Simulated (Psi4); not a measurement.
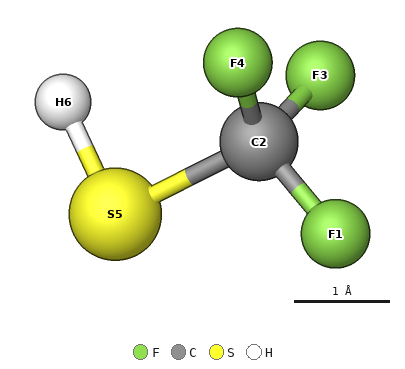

**Figure 1.** The structure as given in the input (ball-and-stick view, seen at a tilt; atoms are numbered from 1 in the order of the input). Bond lengths as drawn: C–F 1.33 Å, C–S 1.80 Å and H–S 1.34 Å.

# Single-point calculation, with input and output: CHF3S

The run: single-point calculation of CHF3S. Method and program: PBE/def2-TZVP, RKS (Psi4 1.11).

The geometry comes from this level: PBE0-D4/def2-TZVP.

Input (job.dat)
```
memory 1600 mb

molecule m {
  0 1
  F      0.555700    -0.904600     1.298300
  C      0.126100    -0.394900     0.146500
  F     -0.982300    -1.045000    -0.208500
  F      1.041700    -0.649700    -0.788400
  S     -0.150000     1.372100     0.387100
  H     -0.549200     1.558100    -0.881200
  symmetry c1
}

set globals {
  basis    def2-TZVP
  scf_type df
  guess    core
}

result, w = energy("pbe", return_wfn=True)
```

Launched with:
```bash
psi4 -n 1 job.dat job.out
```

Output
```
Psi4 1.11 release

   => Loading Basis Set <=

    Name: DEF2-TZVP
    Role: ORBITAL
    Keyword: BASIS

         ---------------------------------------------------------
                                   SCF
                              RKS Reference
                        1 Threads,   1525 MiB Core
         ---------------------------------------------------------

  ==> Geometry <==

    Molecular point group: c1
    Full point group: C1

    Geometry (in Angstrom), charge = 0, multiplicity = 1:

       Center              X                  Y                   Z               Mass
    ------------   -----------------  -----------------  -----------------  -----------------
         F            0.478722295019    -0.819459825439     1.112250552763    18.998403162730
         C            0.049122295019    -0.309759825439    -0.039549447237    12.000000000000
         F           -1.059277704981    -0.959859825439    -0.394549447237    18.998403162730
         F            0.964722295019    -0.564559825439    -0.974449447237    18.998403162730
         S           -0.226977704981     1.457240174561     0.201050552763    31.972071174400
         H           -0.626177704981     1.643240174561    -1.067249447237     1.007825032230

  Running in c1 symmetry.

  Rotational constants: A =      0.18789  B =      0.10922  C =      0.10746 [cm^-1]
  Rotational constants: A =   5632.89867  B =   3274.42036  C =   3221.54569 [MHz]
  Nuclear repulsion =  252.710836853054047

  Charge       = 0
  Multiplicity = 1
  Electrons    = 50
  Nalpha       = 25
  Nbeta        = 25

  ==> Algorithm <==

  SCF Algorithm Type is DF.
  DIIS enabled.
  MOM disabled.
  Fractional occupation disabled.
  Guess Type is CORE.
  Energy threshold   = 1.00e-06
  Density threshold  = 1.00e-06
  Integral threshold = 1.00e-12

  ==> Primary Basis <==

  Basis Set: DEF2-TZVP
    Blend: DEF2-TZVP
    Number of shells: 61
    Number of basis functions: 167
    Number of Cartesian functions: 192
    Spherical Harmonics?: true
    Max angular momentum: 3

  ==> DFT Potential <==

   => LibXC <=

    Version 7.1.2

   => Composite Functional: PBE <=

    PBE GGA Exchange-Correlation Functional

    Deriv               =              1
    GGA                 =           TRUE
    Meta                =          FALSE

    Exchange Hybrid     =          FALSE
    MP2 Hybrid          =          FALSE

   => Exchange Functionals <=

    1.0000     XC_GGA_X_PBE

   => Correlation Functionals <=

    1.0000     XC_GGA_C_PBE

   => LibXC Density Thresholds  <==

    XC_GGA_C_PBE:  1.00E-12
    XC_GGA_X_PBE:  1.00E-15

   => Molecular Quadrature <=

    Radial Scheme          =       TREUTLER
    Pruning Scheme         =           NONE
    Nuclear Scheme         =       TREUTLER

    Blocking Scheme        =         OCTREE
    BS radius alpha        =              1
    Pruning alpha          =              1
    Radial Points          =             75
    Spherical Points       =            302
    Total Points           =         129916
    Total Blocks           =           1048
    Max Points             =            256
    Max Functions          =            161
    Weights Tolerance      =       1.00E-15

   => Loading Basis Set <=

    Name: (DEF2-TZVP AUX)
    Role: JKFIT
    Keyword: DF_BASIS_SCF

  ==> Integral Setup <==

  DFHelper Memory: AOs need 0.098 GiB; user supplied 0.655 GiB.
  SCF_SUBTYPE=INCORE selected. In-core MEM_DF algorithm will be used.
  Using in-core AOs.

  ==> MemDFJK: Density-Fitted J/K Matrices <==

    J tasked:                   Yes
    K tasked:                    No
    wK tasked:                   No
    Memory [MiB]:               671
    Algorithm:                 Core
    Schwarz Cutoff:           1E-12
    Mask sparsity (%):       3.0980
    Fitting Condition:        1E-10

   => Auxiliary Basis Set <=

  Basis Set: (DEF2-TZVP AUX)
    Blend: DEF2-UNIVERSAL-JKFIT
    Number of shells: 144
    Number of basis functions: 452
    Number of Cartesian functions: 543
    Spherical Harmonics?: true
    Max angular momentum: 4

  Cached 100.0% of DFT collocation blocks in 0.462 [GiB].

  Minimum eigenvalue in the overlap matrix is 1.7539387707E-03.
  Reciprocal condition number of the overlap matrix is 2.8768755611E-04.
    Using symmetric orthogonalization.

  ==> Pre-Iterations <==

  SCF Guess: Core (One-Electron) Hamiltonian.

   -------------------------------------------------------
    Irrep   Nso     Nmo     Nalpha   Nbeta   Ndocc  Nsocc
   -------------------------------------------------------
     A        167     167      25      25      25       0
   -------------------------------------------------------
    Total     167     167      25      25      25       0
   -------------------------------------------------------

  ==> Iterations <==

                           Total Energy        Delta E     RMS |[F,P]|

   @DF-RKS iter   1:  -660.80042169328476   -6.60800e+02   1.16652e-01 ADIIS
   @DF-RKS iter   2:  -645.92715802071564    1.48733e+01   1.04885e-01 ADIIS
   @DF-RKS iter   3:  -734.77125516002252   -8.88441e+01   1.07483e-02 ADIIS/DIIS
   @DF-RKS iter   4:  -733.56156522619403    1.20969e+00   1.63435e-02 ADIIS/DIIS
   @DF-RKS iter   5:  -735.94669230366617   -2.38513e+00   3.66584e-03 ADIIS/DIIS
   @DF-RKS iter   6:  -736.06701221244941   -1.20320e-01   1.77803e-03 ADIIS/DIIS
   @DF-RKS iter   7:  -736.09238932373682   -2.53771e-02   7.40965e-04 ADIIS/DIIS
   @DF-RKS iter   8:  -736.09742434249608   -5.03502e-03   1.75104e-04 ADIIS/DIIS
   @DF-RKS iter   9:  -736.09777500192888   -3.50659e-04   4.75928e-05 DIIS
   @DF-RKS iter  10:  -736.09780435948994   -2.93576e-05   1.67910e-05 DIIS
   @DF-RKS iter  11:  -736.09780738388406   -3.02439e-06   4.27928e-06 DIIS
   @DF-RKS iter  12:  -736.09780761168963   -2.27806e-07   1.19550e-06 DIIS
   @DF-RKS iter  13:  -736.09780763584092   -2.41513e-08   1.22313e-07 DIIS
  Energy and wave function converged.

  ==> Post-Iterations <==

   Electrons on quadrature grid:
      Ntotal   =   49.9999868644 ; deviation = -1.314e-05

    Orbital Energies [Eh]
    ---------------------

    Doubly Occupied:

       1A    -88.077396     2A    -24.306398     3A    -24.302356
       4A    -24.302342     5A    -10.154514     6A     -7.705296
       7A     -5.727651     8A     -5.723499     9A     -5.715835
      10A     -1.234723    11A     -1.147038    12A     -1.142333
      13A     -0.740814    14A     -0.631486    15A     -0.557027
      16A     -0.553092    17A     -0.514348    18A     -0.426219
      19A     -0.424610    20A     -0.404377    21A     -0.388957
      22A     -0.371760    23A     -0.364596    24A     -0.333364
      25A     -0.250867

    Virtual:

      26A     -0.050633    27A     -0.000348    28A      0.061355
      29A      0.073750    30A      0.099851    31A      0.151123
      32A      0.173491    33A      0.189376    34A      0.202449
      35A      0.219336    36A      0.252822    37A      0.262664
      38A      0.275127    39A      0.310090    40A      0.352619
      41A      0.360008    42A      0.417915    43A      0.466186
      44A      0.469475    45A      0.472448    46A      0.580346
      47A      0.588514    48A      0.591534    49A      0.631821
      50A      0.714720    51A      0.717938    52A      0.725190
      53A      0.794197    54A      0.848490    55A      0.848989
      56A      0.862956    57A      0.875641    58A      0.883992
      59A      0.919636    60A      0.942198    61A      0.951834
      62A      1.273648    63A      1.315893    64A      1.370489
      65A      1.381421    66A      1.411204    67A      1.424396
      68A      1.433476    69A      1.472736    70A      1.513044
      71A      1.548589    72A      1.567332    73A      1.643078
      74A      1.648024    75A      1.711187    76A      1.723414
      77A      1.778085    78A      1.786077    79A      1.824321
      80A      1.828146    81A      1.917385    82A      1.932184
      83A      2.026091    84A      2.062323    85A      2.070989
      86A      2.078196    87A      2.206456    88A      2.210637
      89A      2.230463    90A      2.243047    91A      2.403207
      92A      2.412447    93A      2.423325    94A      2.437907
      95A      2.512167    96A      2.554500    97A      2.575942
      98A      2.719866    99A      2.851203   100A      2.932761
     101A      2.946095   102A      2.981744   103A      3.070608
     104A      3.087334   105A      3.091511   106A      3.118858
     107A      3.165302   108A      3.259882   109A      3.292631
     110A      3.314808   111A      3.541034   112A      3.594992
     113A      3.617379   114A      3.655959   115A      3.675802
     116A      3.706954   117A      3.739593   118A      3.796099
     119A      3.810232   120A      3.839724   121A      4.735126
     122A      5.034846   123A      5.068970   124A      6.641122
     125A      6.679264   126A      6.682627   127A      6.683152
     128A      6.684455   129A      6.684579   130A      6.687081
     131A      6.688441   132A      6.693524   133A      6.792536
     134A      6.809449   135A      6.812151   136A      6.887252
     137A      6.893240   138A      6.954344   139A      7.147925
     140A      7.153969   141A      7.196044   142A      7.357493
     143A      7.415311   144A      7.417753   145A      8.090149
     146A      8.095022   147A      8.134024   148A      8.245458
     149A      8.256949   150A      8.259990   151A      8.513491
     152A      8.543936   153A      8.559625   154A      8.626426
     155A      8.675624   156A      8.727354   157A      8.733968
     158A      8.801311   159A      8.801704   160A      8.872365
     161A      8.907477   162A      9.093200   163A     18.904831
     164A     22.362580   165A     56.519483   166A     56.537599
     167A     56.646452

    Final Occupation by Irrep:
              A
    DOCC [    25 ]
    NA   [    25 ]
    NB   [    25 ]

  @DF-RKS Final Energy:  -736.09780763584092

   => Energetics <=

    Nuclear Repulsion Energy =            252.7108368530540474
    One-Electron Energy =               -1522.2743743463138344
    Two-Electron Energy =                 595.8539424655272114
    DFT Exchange-Correlation Energy =     -62.3882126081082546
    Empirical Dispersion Energy =           0.0000000000000000
    VV10 Nonlocal Energy =                  0.0000000000000000
    Total Energy =                       -736.0978076358409226

Computation Completed

Properties will be evaluated at   0.000000,   0.000000,   0.000000 [a0]

Properties computed using the SCF density matrix

 Multipole Moments:

 ------------------------------------------------------------------------------------
     Multipole            Electronic (a.u.)      Nuclear  (a.u.)        Total (a.u.)
 ------------------------------------------------------------------------------------

 L = 1.  Multiply by 2.5417464519 to convert [e a0] to [Debye]
 Dipole X            :          0.7957713           -0.9554177           -0.1596463
 Dipole Y            :         -3.3860827            3.7900512            0.4039686
 Dipole Z            :          0.4709545           -0.7530036           -0.2820491
 Magnitude           :                                                    0.5179086

 ------------------------------------------------------------------------------------

	total time  =          6 seconds =       0.10 minutes

    Psi4 run time: 0:00:06.36
```

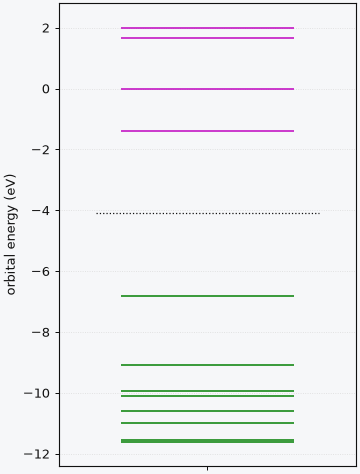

**Figure 2.** Orbital energies near the frontier; the dotted line parts filled from empty levels, and levels within 0.02 eV of each other stand side by side. Highest filled −6.83 eV, lowest empty −1.38 eV, 5.45 eV apart.

Summary

| quantity | value |
| --- | --- |
| outcome | converged |
| total energy | −736.097808 hartree |
| basis functions | 167 |
| HOMO | −6.83 eV |
| LUMO | −1.38 eV |
| dipole moment | 1.32 D |
| hardware | 1 thread of INTEL XEON PLATINUM @ 2.30GHz (Emerald Rapids), 24 GiB of memory available, shared host |
| wall time | 7.2 s |
| peak memory | 0.78 GiB |
